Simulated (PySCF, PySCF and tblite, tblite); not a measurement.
# C₅H₁₀OS₂: telling isomers apart by computed NMR, part 3 of 3

PySCF and tblite. Atoms count from 0. The steps go on from the part before.

## 12. Shieldings, isomer A, conformer 1: HCTH407/pcSseg-1 in cyclohexane

The job: settings as JSON, then the geometry in Å.

```
{"job": {"xc": "HCTH407", "basis": "pcSseg-1", "solvent": "cyclohexane", "kind": "nmr", "pop": false}, "charge": 0, "multiplicity": 1}
C      2.592854    -0.198644    -0.488559
O      1.358420     0.457544    -0.299423
C      0.959112     0.536102     1.016263
S      0.311142    -1.068808     1.639240
C     -1.035934    -1.269545     0.426846
C     -2.074870    -0.164403     0.532210
C     -1.538680     1.175672     0.053958
S     -0.274600     1.852913     1.181027
H      2.552070    -1.222664    -0.103017
H      2.767846    -0.212620    -1.561909
H      3.401245     0.341888     0.014541
H      1.776531     0.798374     1.698577
H     -0.581795    -1.290941    -0.565190
H     -1.469808    -2.242856     0.649705
H     -2.411603    -0.075702     1.567660
H     -2.934310    -0.435869    -0.087578
H     -2.324191     1.929284     0.034410
H     -1.082189     1.096595    -0.932921
```

Log:

```text
coarse grid: 15968 points
cycle   1  E = -1067.9887698212  dE =  7.887e-01  |g| = 6.920e-01  |ddm| = 3.943e+00
cycle   2  E = -1067.7573290088  dE =  2.314e-01  |g| = 1.275e+00  |ddm| = 1.868e+00
cycle   3  E = -1068.0866755933  dE = -3.293e-01  |g| = 1.809e-01  |ddm| = 1.380e+00
cycle   4  E = -1068.0937890669  dE = -7.113e-03  |g| = 5.319e-02  |ddm| = 2.527e-01
cycle   5  E = -1068.0942837373  dE = -4.947e-04  |g| = 2.299e-02  |ddm| = 6.992e-02
cycle   6  E = -1068.0944083344  dE = -1.246e-04  |g| = 8.269e-03  |ddm| = 3.464e-02
cycle   7  E = -1068.0944263393  dE = -1.800e-05  |g| = 1.659e-03  |ddm| = 1.096e-02
cycle   8  E = -1068.0944269190  dE = -5.796e-07  |g| = 5.958e-04  |ddm| = 2.361e-03
final grid: 144464 points
cycle   9  E = -1068.1565063762  dE = -1.482e-04  |g| = 1.189e-02  |ddm| = 5.185e-02
cycle  10  E = -1068.1564548450  dE =  5.153e-05  |g| = 1.982e-02  |ddm| = 2.389e-02
cycle  11  E = -1068.1565290388  dE = -7.419e-05  |g| = 2.978e-03  |ddm| = 1.706e-02
cycle  12  E = -1068.1565305128  dE = -1.474e-06  |g| = 8.993e-04  |ddm| = 3.668e-03
cycle  13  E = -1068.1565307043  dE = -1.915e-07  |g| = 2.525e-04  |ddm| = 1.135e-03
cycle  14  E = -1068.1565307194  dE = -1.512e-08  |g| = 7.197e-05  |ddm| = 3.523e-04
cycle  15  E = -1068.1565307206  dE = -1.242e-09  |g| = 1.458e-05  |ddm| = 6.612e-05
cycle  16  E = -1068.1565307207  dE = -5.230e-11  |g| = 6.250e-06  |ddm| = 2.655e-05
converged SCF energy = -1068.1565307207

GIAO shielding tensors (ppm)
atom      isotropic    diamagn.    paramagn.     s11        s22        s33       span
  0 C      125.125     243.367    -118.242     89.280    103.050    183.045     93.765
  1 O      261.878     400.570    -138.692    219.410    265.372    300.851     81.442
  2 C       88.346     247.860    -159.514     48.591     83.845    132.602     84.011
  3 S      428.464    1057.420    -628.956    226.000    496.297    563.094    337.093
  4 C      149.417     248.112     -98.695    137.478    144.686    166.087     28.609
  5 C      150.773     247.067     -96.294    137.657    142.585    172.077     34.420
  6 C      148.602     247.728     -99.126    137.259    144.772    163.774     26.515
  7 S      380.074    1056.396    -676.322    123.385    471.584    545.254    421.868
  8 H       27.692      29.212      -1.520     23.640     26.523     32.914      9.274
  9 H       27.876      28.792      -0.915     23.807     25.530     34.293     10.486
 10 H       28.443      27.640       0.803     24.358     25.746     35.225     10.867
 11 H       26.539      30.563      -4.024     24.276     25.147     30.194      5.918
 12 H       28.008      31.462      -3.455     24.054     27.870     32.099      8.044
 13 H       29.146      29.453      -0.308     23.517     27.346     36.574     13.057
 14 H       29.481      29.232       0.249     26.935     27.453     34.054      7.119
 15 H       29.493      28.489       1.004     25.349     27.216     35.914     10.565
 16 H       29.107      28.801       0.306     23.695     27.101     36.524     12.829
 17 H       27.770      30.860      -3.090     24.169     27.172     31.970      7.800
```

Run time: 28 s. Hardware: 1 thread of Arm Neoverse V2, shared host; peak memory 0.84 GiB.

Key values: HOMO -5.05 eV, LUMO -0.54 eV; dipole 2.07 D.

## 13. Single-point energy, isomer A, conformer 1: CAM-B3LYP/def2-SVP in cyclohexane

The job, as its differences from that of step 12:

```diff
@@ -1,2 +1,2 @@
-{"job": {"xc": "HCTH407", "basis": "pcSseg-1", "solvent": "cyclohexane", "kind": "nmr", "pop": false}, "charge": 0, "multiplicity": 1}
+{"job": {"xc": "CAM-B3LYP", "basis": "def2-SVP", "solvent": "cyclohexane", "kind": "sp"}, "charge": 0, "multiplicity": 1}
 C      2.592854    -0.198644    -0.488559
```

Log:

```text
coarse grid: 15968 points
cycle   1  E = -1067.3529730922  dE =  1.200e+00  |g| = 5.966e-01  |ddm| = 4.389e+00
cycle   2  E = -1067.3416468719  dE =  1.133e-02  |g| = 6.977e-01  |ddm| = 1.078e+00
cycle   3  E = -1067.4325608881  dE = -9.091e-02  |g| = 5.495e-02  |ddm| = 5.440e-01
cycle   4  E = -1067.4331820026  dE = -6.211e-04  |g| = 2.392e-02  |ddm| = 9.840e-02
cycle   5  E = -1067.4333215714  dE = -1.396e-04  |g| = 8.109e-03  |ddm| = 3.827e-02
cycle   6  E = -1067.4333372620  dE = -1.569e-05  |g| = 2.010e-03  |ddm| = 1.122e-02
cycle   7  E = -1067.4333384343  dE = -1.172e-06  |g| = 6.166e-04  |ddm| = 3.832e-03
final grid: 144464 points
cycle   8  E = -1067.5653761735  dE = -3.833e-05  |g| = 3.577e-03  |ddm| = 2.411e-02
cycle   9  E = -1067.5653764654  dE = -2.919e-07  |g| = 3.605e-03  |ddm| = 7.018e-03
cycle  10  E = -1067.5653794749  dE = -3.009e-06  |g| = 3.188e-04  |ddm| = 3.266e-03
cycle  11  E = -1067.5653794940  dE = -1.915e-08  |g| = 1.708e-04  |ddm| = 4.878e-04
cycle  12  E = -1067.5653794999  dE = -5.911e-09  |g| = 4.201e-05  |ddm| = 1.876e-04
cycle  13  E = -1067.5653795004  dE = -4.184e-10  |g| = 1.086e-05  |ddm| = 6.365e-05
converged SCF energy = -1067.5653795004
```

Wall time 18 s (1 thread of Arm Neoverse V2, shared host); peak memory 0.75 GiB.

Key values: HOMO -7.25 eV, LUMO 2.20 eV; dipole 1.89 D.

## 14. Averages, isomer A: properties at HCTH407/pcSseg-1 in cyclohexane

The job: settings as JSON, then the geometry in Å.

```
{"job": {"study": "conf", "smiles": "COC1SCCCS1", "search": {"seed": 525, "n_embed": 90, "ff_keep": 18, "window": 2.5, "nmax": 5, "temps": [250, 298.15, 350], "t_ref": 298.15, "order": 0.0005}, "level": {"nmr": {"xc": "HCTH407", "basis": "pcSseg-1", "solvent": "cyclohexane"}, "sp": {"xc": "CAM-B3LYP", "basis": "def2-SVP", "solvent": "cyclohexane"}, "change": "HCTH407/pcSseg-1; solvent cyclohexane; energies CAM-B3LYP/def2-SVP"}, "kind": "conf"}, "charge": 0, "multiplicity": 1}
C      2.592854    -0.198644    -0.488559
O      1.358420     0.457544    -0.299423
C      0.959112     0.536102     1.016263
S      0.311142    -1.068808     1.639240
C     -1.035934    -1.269545     0.426846
C     -2.074870    -0.164403     0.532210
C     -1.538680     1.175672     0.053958
S     -0.274600     1.852913     1.181027
H      2.552070    -1.222664    -0.103017
H      2.767846    -0.212620    -1.561909
H      3.401245     0.341888     0.014541
H      1.776531     0.798374     1.698577
H     -0.581795    -1.290941    -0.565190
H     -1.469808    -2.242856     0.649705
H     -2.411603    -0.075702     1.567660
H     -2.934310    -0.435869    -0.087578
H     -2.324191     1.929284     0.034410
H     -1.082189     1.096595    -0.932921
```

Log:

```text
conformer  sym    E(xTB)   E(DFT)   G(298.15 K)  weight  dipole/D
    1     C1      0.000    0.000    0.000   1.0000    1.889

mean shielding (ppm) by class
class atoms           250 K   298.15 K      350 K
  0 C  0            125.125    125.125    125.125
  1 O  1            261.877    261.877    261.877
  2 C  2             88.346     88.346     88.346
  3 S  3,7          404.269    404.269    404.269
  4 C  4,6           149.01     149.01     149.01
  5 C  5            150.773    150.773    150.773
  6 H  8,9,10        28.004     28.004     28.004
  7 H  11            26.539     26.539     26.539
  8 H  12,17         27.889     27.889     27.889
  9 H  13,16         29.126     29.126     29.126
 10 H  14            29.481     29.481     29.481
 11 H  15            29.493     29.493     29.493
```

Wall time 47 s (1 thread of Arm Neoverse V2, shared host). This counts the runs that the step sums up.

Against the first level, at 298 K (shieldings, ppm; largest changes first):

| atoms | PBE0/pcSseg-1 | HCTH407/pcSseg-1 in cyclohexane | change |
| --- | --- | --- | --- |
| O1 | 278.4 | 261.9 | -16.5 |
| S3, S7 | 418 | 404 | -14 |
| C2 | 95.0 | 88.3 | -6.6 |
| C4, C6 | 155.2 | 149.0 | -6.2 |
| C5 | 155.5 | 150.8 | -4.7 |
| C0 | 128.6 | 125.1 | -3.5 |
| H11 | 26.88 | 26.54 | -0.34 |
| H12, H17 | 28.13 | 27.89 | -0.25 |
| H13, H16 | 29.33 | 29.13 | -0.20 |
| H15 | 29.69 | 29.49 | -0.20 |

Weights: from PBE0/pcSseg-1 energies 1: 100 %; from CAM-B3LYP/def2-SVP in cyclohexane energies 1: 100 % (with a dispersion term where the level has one and the same thermal terms, so they don't follow from the SCF energies alone). Times: 42 s and 47 s.

## 15. The test of assignment

The job: settings as JSON, then the geometry in Å.

```
{"job": {"study": "set", "relation": "regioisomers", "members": [{"smiles": "[CH3:1][O:2][CH:3]1[S:4][CH2:5][CH2:6][CH2:7][S:8]1"}, {"smiles": "[CH3:1][O:2][C@@H:3]1[CH2:4][CH2:5][S:6][CH2:7][S:8]1"}, {"smiles": "[CH3:1][O:2][CH:3]1[CH2:4][S:5][CH2:6][S:7][CH2:8]1"}], "charge": 0, "search": {"seed": 525, "n_embed": 90, "ff_keep": 18, "window": 2.5, "nmax": 5, "temps": [250, 298.15, 350], "t_ref": 298.15, "order": 0.0005}, "level": {"nmr": {"xc": "PBE0", "basis": "pcSseg-1"}}, "dp4": {"C": [2.0, 10], "H": [0.15, 10]}, "second_levels": [{"nmr": {"xc": "HCTH407", "basis": "pcSseg-1", "solvent": "cyclohexane"}, "wide": true, "sp": {"xc": "CAM-B3LYP", "basis": "def2-SVP", "solvent": "cyclohexane"}, "change": "HCTH407/pcSseg-1; solvent cyclohexane; energies CAM-B3LYP/def2-SVP"}], "kind": "set"}, "charge": 0, "multiplicity": 1}
C      2.592854    -0.198644    -0.488559
O      1.358420     0.457544    -0.299423
C      0.959112     0.536102     1.016263
S      0.311142    -1.068808     1.639240
C     -1.035934    -1.269545     0.426846
C     -2.074870    -0.164403     0.532210
C     -1.538680     1.175672     0.053958
S     -0.274600     1.852913     1.181027
H      2.552070    -1.222664    -0.103017
H      2.767846    -0.212620    -1.561909
H      3.401245     0.341888     0.014541
H      1.776531     0.798374     1.698577
H     -0.581795    -1.290941    -0.565190
H     -1.469808    -2.242856     0.649705
H     -2.411603    -0.075702     1.567660
H     -2.934310    -0.435869    -0.087578
H     -2.324191     1.929284     0.034410
H     -1.082189     1.096595    -0.932921
```

Log:

```text
isomer  G rel   conformers  SMILES
A     2.240      1   COC1SCCCS1
B     0.000      2   CO[C@@H]1CCSCS1
C     2.403      1   COC1CSCSC1

signals of isomer A at the second level: probabilities [1.0, 0.0, 0.0]
```

The 3 candidates (regioisomers), with energies and dipoles from their ensembles above, at 298 K; shieldings at PBE0/pcSseg-1:

| isomer | SMILES | conformers | ΔE | ΔG | μ rms (D) |
| --- | --- | --- | --- | --- | --- |
| A | COC1SCCCS1 | 1 | 2.60 | 2.24 | 1.94 |
| B | CO[C@@H]1CCSCS1 | 2 | 0.00 | 0.00 | 2.48 |
| C | COC1CSCSC1 | 1 | 3.35 | 2.40 | 1.57 |

Energies in kcal/mol.

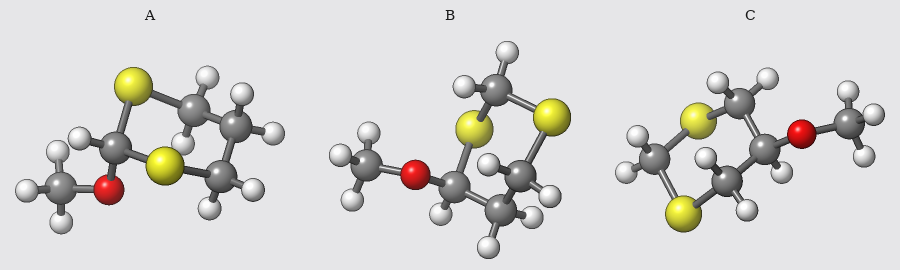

The leading conformer of each candidate.

The signals of isomer A, computed at a second level (HCTH407/pcSseg-1 in cyclohexane), stand in for a spectrum. The test takes 5 C values, 10 H values (hydrogens on carbon alone). Each candidate's shieldings are matched to them as sorted lists by a straight-line fit, or by a shift alone where signals are few or close (slope 1; a small slope inflates the errors), and the errors are weighed by Student-t tails (C: width 2.0 ppm, H: width 0.15 ppm).

| candidate | C slope | C mean error | C largest | H slope | H mean error | H largest | P(C) | P(H) | P(all) |
| --- | --- | --- | --- | --- | --- | --- | --- | --- | --- |
| A | 0.99 | 1.0 | 2.0 | 0.96 | 0.06 | 0.08 | 71.4 | 100.0 | 100.0 |
| B | 0.85 | 2.2 | 4.8 | 0.89 | 0.22 | 0.66 | 1.3 | 0.0 | 0.0 |
| C | 0.68 | 1.2 | 3.0 | 0.49 | 0.25 | 0.47 | 27.3 | 0.0 | 0.0 |

Errors in ppm, probabilities in per cent.

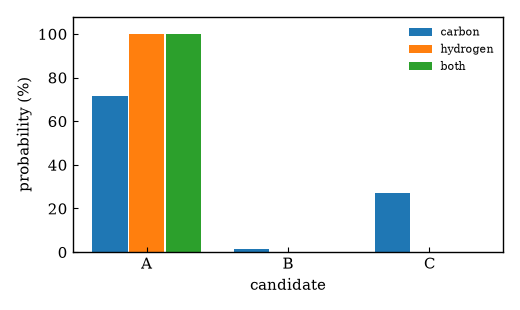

Probabilities for the signals of isomer A.

## 16. Outcome

What follows sums up all 3 parts.

| quantity | value |
| --- | --- |
| conformers, isomer A | 1; the first in weight is no. 1 (C1), 100 % at 298 K |
| root-mean-square dipole, isomer A | 1.94 D |
| averaged 13C shifts, isomer A (PBE0/pcSseg-1) | 92.0, 58.3, 31.7, 31.4 ppm |
| averaged 1H shifts, isomer A (PBE0/pcSseg-1) | 4.84, 3.58, 3.58, 2.39, 2.11, 2.03 ppm |
| conformers, isomer B | 2; the first in weight is no. 1 (C1), 100 % at 298 K |
| root-mean-square dipole, isomer B | 2.48 D |
| averaged 13C shifts, isomer B (PBE0/pcSseg-1) | 87.2, 58.0, 38.2, 38.0, 30.9 ppm |
| averaged 1H shifts, isomer B (PBE0/pcSseg-1) | 4.70, 4.36, 3.68, 3.66, 3.04, 2.30, 2.25, 2.23 ppm |
| conformers, isomer C | 1; the first in weight is no. 1 (C1), 100 % at 298 K |
| root-mean-square dipole, isomer C | 1.57 D |
| averaged 13C shifts, isomer C (PBE0/pcSseg-1) | 83.4, 58.4, 44.4, 40.7 ppm |
| averaged 1H shifts, isomer C (PBE0/pcSseg-1) | 3.82, 3.55, 3.26, 3.21, 2.80, 2.49 ppm |
| lowest in free energy | isomer B |
| signals of A (HCTH407/pcSseg-1 in cyclohexane) | best fit A, 100 % |

What this shows: The search found one conformer for isomer A in the window, so the averages are its own values. Conformer 1 leads for isomer B with 100 % at 298 K, and its share goes from 100 % at 250 K to 99 % at 350 K. The search found one conformer for isomer C in the window, so the averages are its own values. Going from PBE0/pcSseg-1 to HCTH407/pcSseg-1 in cyclohexane moves O1 of isomer A most, by 16.5 ppm of raw shielding. The test names the right isomer, A, with 100 %. The stand-in spectrum is computed, so it shares geometries and errors with the candidates; a measured one would test harder.
